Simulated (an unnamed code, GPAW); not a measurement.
# A Ag chain with two C atoms in line: relaxation, then transmission at several levels, part 2 of 4

Wanted: T(E) of a Ag chain with two C atoms in line at a relaxed geometry in two programs, beside the unrelaxed structure.

GPAW 26.7.0 and the unnamed code; unnamed-code plane waves; relaxation of the junction with the lead ends held (the session's first sound run).

So far. Step 2 (Relaxing the atoms): The relaxation lowered the energy of the cell by 0.464 eV.

## 3. Plane waves, PBE

Plane waves give the reference curve, free of the bias of atom-centred orbitals.

This step: unnamed-code plane waves; Landauer transmission by layers, zero bias (unnamed code).

Input file input.yaml:

```yaml
crystal:
  lattice:
    - [9.0, 0.0, 0.0]
    - [0.0, 9.0, 0.0]
    - [0.0, 0.0, 39.6884]
  atoms:
    - { symbol: Ag, position: [0.5, 0.5, 0.0335110511] }
    - { symbol: Ag, position: [0.5, 0.5, 0.1005331533] }
    - { symbol: Ag, position: [0.5, 0.5, 0.1675552554] }
    - { symbol: Ag, position: [0.5, 0.5, 0.2345773576] }
    - { symbol: Ag, position: [0.5, 0.5, 0.3015994598] }
    - { symbol: Ag, position: [0.4379411889, 0.4538326911, 0.3675987828] }
    - { symbol: Ag, position: [0.5300719854, 0.5188775424, 0.4334557715] }
    - { symbol: C, position: [0.5080761677, 0.5054152476, 0.4842236992] }
    - { symbol: C, position: [0.4946479798, 0.506998214, 0.5156178707] }
    - { symbol: Ag, position: [0.4760472896, 0.525469258, 0.5663680885] }
    - { symbol: Ag, position: [0.553416784, 0.4451468859, 0.6323362406] }
    - { symbol: Ag, position: [0.5, 0.5, 0.6984005402] }
    - { symbol: Ag, position: [0.5, 0.5, 0.7654226424] }
    - { symbol: Ag, position: [0.5, 0.5, 0.8324447446] }
    - { symbol: Ag, position: [0.5, 0.5, 0.8994668467] }
    - { symbol: Ag, position: [0.5, 0.5, 0.9664889489] }
kpoints:
  mp_grid: { grid: [1, 1, 2] }
hamiltonian:
  xc: pbe
scf:
  occupations: { method: fermi_dirac, width: 0.1 }
output:
  transmission:
    leads: [[0, 1]]
    e_range: [-2, 2]
    de: 0.025
    kmesh: [1, 1]
    reduced_basis: true
  write_potential: true
  write_density: true
  volumetric_format: npy
  elf: true
```

The run is started by

```bash
dft run input.yaml --threads 4 --pin off --max-ram 8192MiB --backend cpu --events-out ev --progress --plain --runs-dir out
```

Numbers of over 12 decimals in the logs are rounded to 6 here.

The program printed:

```text
[...]
Crystal: 16 atoms, lattice volume = 3214.760 Å³
Basis set: ecut = 420 eV, 62777 PW (Γ)
Bands: 165, of which v1, the nominal top of the filled ones, is band 137 counted from 1 (136 counted from 0)
Symmetry: 1 space group operations
[...]
k-points: 2
[...]
SCF iter   1: F=—  HF=-106746.596328 eV  |F-HF|=—  |Δ(HF+E_count)|=         —  Δρ=2.23e-3  dr2=2.57e0  ethr=1.77e-3  ⟨swp⟩=9.0  Hψ=1378  notcnv=0  defer=7
[...]
SCF iter  13: F=-106746.375914 eV  HF=-106746.375914 eV  |F-HF|=2.91e-11  |Δ(HF+E_count)|=   9.02e-9  Δρ=1.06e-7  dr2=6.65e-10  ethr=3.65e-11  ⟨swp⟩=15.5  Hψ=1229  notcnv=0
SCF 1 converged in 13 iterations: F = -106746.375914 eV  dr2 = 6.65e-10
[...]
transmission: 50 of 300 steps passed
transmission: 100 of 300 steps passed
[...]
transmission: 300 of 300 steps passed
WARN: The output density's exchange-correlation potential varies sharply where the density is thin. Do not read a vacuum level from v_tot or v_xc, or from such a field of the output density. On a cell that repeats whose density bears no net charge and no dipole along the vacuum's axis use v_es (v_loc + v_h of the components); under efield.dipole_correction with no amplitude use v_es + v_field, which holds any externa [...]
SCF converged after 13 iterations
Free energy (F): -106746.375914 eV
[...]
Internal energy: -106746.107568 eV  (E = F + TS)
E sigma→0 (E₀):  -106746.241741 eV
Entropy (-TS):   -0.268347 eV (-16.772 meV/atom)
Fermi energy:    -3.536943 eV
[...]
--- Band table (eV) ---
  k-point 0: bands = [... 133 lower, -3.9982, -3.8899, -3.8330, -3.7475, -3.3715, -3.0155, -2.3977, -1.8816, ... 24 higher]
  k-point 1: bands = [... 133 lower, -4.0864, -3.8567, -3.8383, -3.6955, -3.4480, -2.9368, -2.4824, -1.7826, ... 24 higher]
--- Transmission ---
  basis      : 717 plane waves across, 50 finite elements along
  points     : 1, standing for a mesh of 1 x 1
  filling    : by the input's occupations and mesh, since the crystals that have channels conduct as metals do. If one of these is a semiconductor, that mesh has misplaced its level
  energies   : 161 from -2.000000 to 2.000000 eV about the Fermi level, 0.025000 eV apart; the leads are filled to 0.000000 eV, and channels, transmission and decay are at 0.000000 eV
  crystal 0  : Ag1, at the sites [0, 1], period 2.6600 Å, over 26.60 Å; its Hamiltonian steps by up to 4.8 meV
    offset         : up to 0.0000 Å between an atom of the period and one for which it stands
    filled         : 17.0 meV over the level at which it is neutral
    channels       : 1.000000e0 a spin
    conductance    : 9.5655e13 S/m² at 300 K; may be off by some 0.0 % by where its bands' edges are placed, 0.0 % from the distance to neutral
  junction   : crystal 0 to crystal 0, 0.70 to 37.73 Å
    transmission   : 1.161004e-1 a spin
    error estimate : 1.545534e-5 a spin from the reduction of the transverse basis, at the most 4.914811e-4 at -0.325000 eV
    conductance    : 1.1036e13 S/m² at 300 K (1.1036e13 on every other energy)
    error estimate : 0.0 % from the energy spacing and 0.0 % from band edges of the leads and from resonances (wavevectors taken as independent; lower de), 0.0 % from the reduction of the transverse basis, 0.8 % from the steps of its leads' Hamiltonians or their offsets (lay more layers), 1.3 % from the distance to neutral
    resistance     : 8.0161e-2 Ω µm² beyond half of each lead's own
```

Elapsed: 53 s, on 4 threads of AMD EPYC 9R45, shared host; peak memory 4.7 GiB; 2.5 min of CPU time.

Numbers from this step:

- lead level: 0 eV from the Fermi level
- transmission at the Fermi level (one spin): 0.1161
- open channels of the lead at the Fermi level (one spin): 1
- step of the potential along the lead: 4.8 meV
- offset of the lead: 0 Å
- filling of the lead less its bulk value, in size: 17 meV
- conductance: 0.1154 G₀

One spin. Transmission, zone mean against energy, zero at the Fermi level:

```tsv
energy (eV)	transmission, zone mean
-2.000	0.00784
-1.800	8.6e-4
-1.600	0
-1.400	0
-1.200	0
-1.000	0.0184
-0.800	0.878
-0.775	0.989
-0.600	0.479
-0.400	0.336
-0.325	0.511
-0.200	0.105
-0.100	0.122
0.000	0.116
0.200	0.0909
0.400	0.0711
0.600	0.0602
0.800	0.0550
1.000	0.0527
1.200	0.0523
1.400	0.0536
1.600	0.0569
1.800	0.0631
2.000	0.0728
```

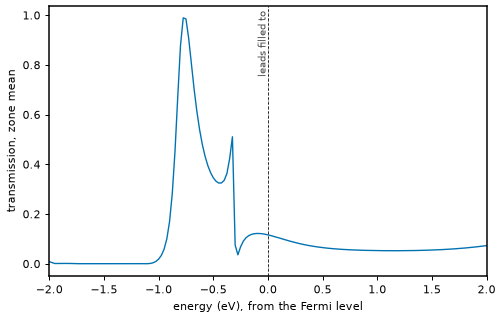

Transmission, zone mean, plotted against energy.

One spin. The open channels, zone mean by energy, zero at the Fermi level:

```tsv
energy (eV)	open channels, zone mean
-2.0000	3
-1.7500	0
-1.5000	0
-1.2500	0
-1.0000	1
-0.7500	1
-0.5000	1
-0.2500	1
0.0000	1
0.2500	1
0.5000	1
0.7500	1
1.0000	1
1.2500	1
1.5000	1
1.7500	1
2.0000	1
```

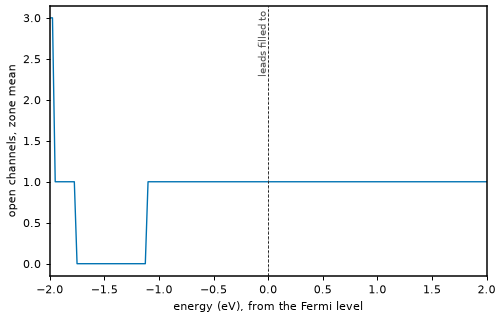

Open channels, zone mean, plotted against energy.

Crystal 0, spin -, k parallel (0, 0); distinct values, listed up to 1.5 1/Å. Table of Im kz of the slowest decaying states by energy, zero at the Fermi level:

```tsv
energy (eV)	decay 1 (Å⁻¹)	decay 2 (Å⁻¹)	decay 3 (Å⁻¹)	decay 4 (Å⁻¹)
-2.0000	0.583	0.776	1.34	1.35
-1.7500	0.0554	0.222	0.222	0.492
-1.5000	0.252	0.314	0.382	0.975
-1.2500	0.227	0.353	0.374	1.04
-1.0000	0.417	0.431	1.09	1.09
-0.7500	0.449	0.497	1.14	1.14
-0.5000	0.472	0.553	1.18	1.18
-0.2500	0.489	0.603	1.15	1.19
0.0000	0.500	0.500	0.646	1.12
0.2500	0.506	0.685	1.09	1.15
0.5000	0.507	0.719	1.05	1.12
0.7500	0.503	0.749	1.02	1.10
1.0000	0.494	0.776	0.987	1.08
1.2500	0.481	0.800	0.952	1.06
1.5000	0.462	0.821	0.915	1.03
1.7500	0.438	0.841	0.877	1.01
2.0000	0.407	0.837	0.858	0.979
```

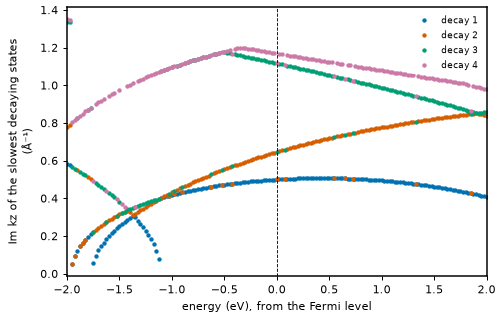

Im kz of the slowest decaying states against energy.

Crystal 0, spin -, k parallel (0, 0). Table of Re kz of states that move upwards by energy, zero at the Fermi level:

```tsv
energy (eV)	channel 1 (Å⁻¹)	channel 2 (Å⁻¹)	channel 3 (Å⁻¹)
-2.0000	-0.0997	-0.0997	0.942
-1.7500	-	-	-
-1.5000	-	-	-
-1.2500	-	-	-
-1.0000	0.197	-	-
-0.7500	0.353	-	-
-0.5000	0.454	-	-
-0.2500	0.531	-	-
0.0000	0.595	-	-
0.2500	0.649	-	-
0.5000	0.697	-	-
0.7500	0.741	-	-
1.0000	0.781	-	-
1.2500	0.817	-	-
1.5000	0.852	-	-
1.7500	0.885	-	-
2.0000	0.917	-	-
```

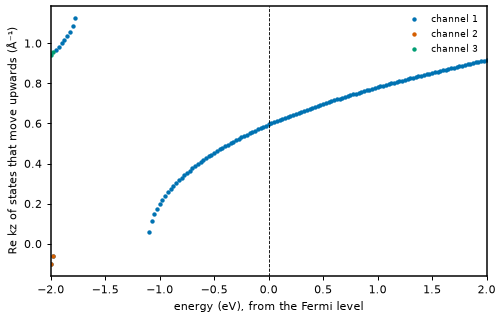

Re kz of states that move upwards against energy.

The electrostatic potential energy of an electron (with the applied field's), less the Fermi level, planar mean oscillates, so the rows of the table below give means over windows of 2.65 Å about each position, cut where the curve ends. Its first 14 maxima inside the range that stand out by 2 % of the span (Å: eV): 2.6: 4.84, 5.3: 4.83, 7.9: 4.85, 10.6: 4.84, 13.4: 4.90, 15.9: 4.96, 18.5: 5.71, 19.8: 5.81, 21.2: 5.71, 23.7: 4.96, 26.3: 4.90, 29.1: 4.84, 31.8: 4.85, 34.4: 4.83. Its first 14 minima: 1.3: 3.55, 4.0: 3.55, 6.6: 3.55, 9.3: 3.58, 11.9: 3.59, 14.6: 3.68, 17.1: 4.02, 19.3: 5.09, 20.4: 5.09, 22.6: 4.03, 25.1: 3.68, 27.8: 3.59, 30.4: 3.58, 33.1: 3.55.

The electrostatic potential energy of an electron (with the applied field's), less the Fermi level, planar mean by z; means over each step:

```tsv
z (Å)	electrostatic potential energy of an electron (with the applied field's), less the Fermi level, planar mean (eV)
1.32	4.22
3.97	4.22
6.62	4.22
9.27	4.24
11.92	4.25
14.57	4.33
17.22	4.72
19.87	5.41
22.52	4.70
25.17	4.33
27.82	4.25
30.47	4.24
33.12	4.22
35.77	4.22
38.42	4.16
```

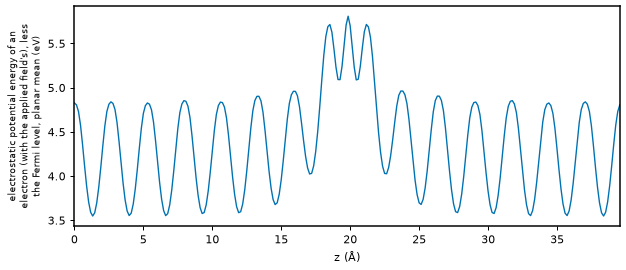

Electrostatic potential energy of an electron (with the applied field's), less the Fermi level, planar mean against z.

The valence density, planar mean oscillates, so the rows of the table below give means over windows of 2.65 Å about each position, cut where the curve ends. Its first 14 maxima inside the range that stand out by 2 % of the span (Å: e/Å³): 1.3: 0.235, 4.0: 0.235, 6.6: 0.234, 9.3: 0.233, 11.9: 0.232, 14.6: 0.234, 17.2: 0.235, 20.0: 0.0430, 22.5: 0.235, 25.1: 0.234, 27.8: 0.232, 30.4: 0.233, 33.1: 0.234, 35.7: 0.235. Its minima: 2.6: 0.0113, 5.3: 0.0112, 7.9: 0.0114, 10.6: 0.0112, 13.2: 0.0119, 15.9: 0.0104, 18.4: 0.0203, 21.3: 0.0202, 23.8: 0.0104, 26.5: 0.0119, 29.1: 0.0112, 31.8: 0.0114, 34.4: 0.0112, 37.0: 0.0113.

The valence density, planar mean by z; means over each step:

```tsv
z (Å)	valence density, planar mean (e/Å³)
1.32	0.0885
3.97	0.0885
6.62	0.0884
9.27	0.0885
11.92	0.0884
14.57	0.0886
17.22	0.0892
19.87	0.0368
22.52	0.0889
25.17	0.0886
27.82	0.0884
30.47	0.0885
33.12	0.0884
35.77	0.0885
38.42	0.0950
```

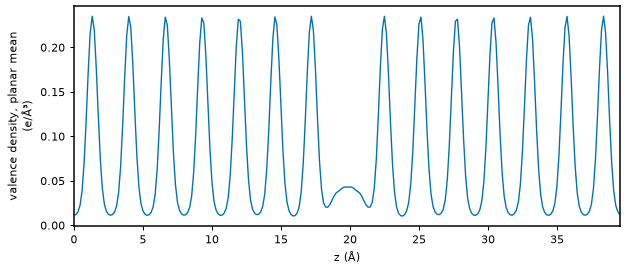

Valence density, planar mean, plotted against z.

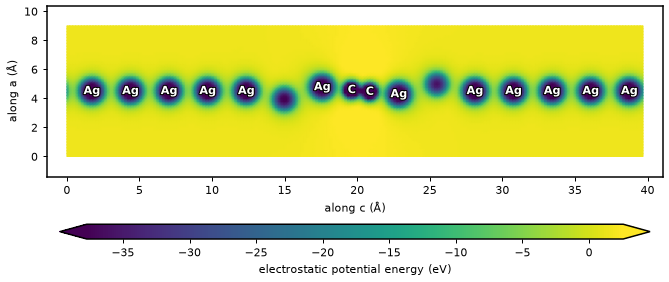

Electrostatic potential energy in the ca plane at fractional y = 0.505, with atoms of Ag and C within 0.2 Å of it. With pseudopotentials it is smooth inside the atoms' cores, unlike the true potential.

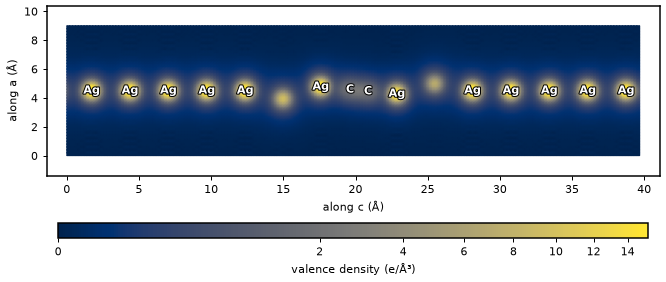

Valence density in the ca plane at fractional y = 0.505, with atoms of Ag and C within 0.2 Å of it. It is the smooth field of the valence electrons, not physical close to the nuclei. The colour scale is stretched toward low values.

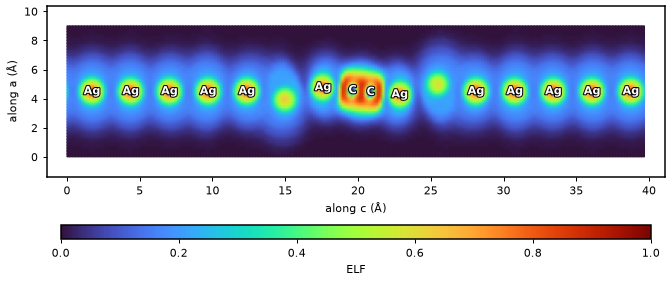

ELF in the ca plane at fractional y = 0.505, with atoms of Ag and C within 0.2 Å of it. It is the smooth field of the valence electrons, not physical close to the nuclei.

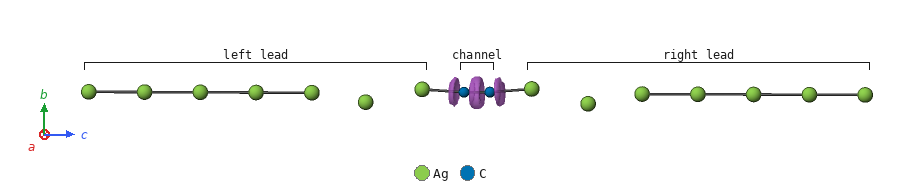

Surface of ELF = 0.79.

T at the Fermi level is 0.116 of 1 open channels a spin.

(Part 2 of 4 ends here.)

[Logs are printed without paths, hosts, clocks, repeated set-up lines and the standing remarks that a program may print on its own settings, such as how far it seeks lower states.]

[Hosts, paths, dates, database ids (printed as entryN), source tags and the programs' standing remarks are cut or masked in the printed files.]
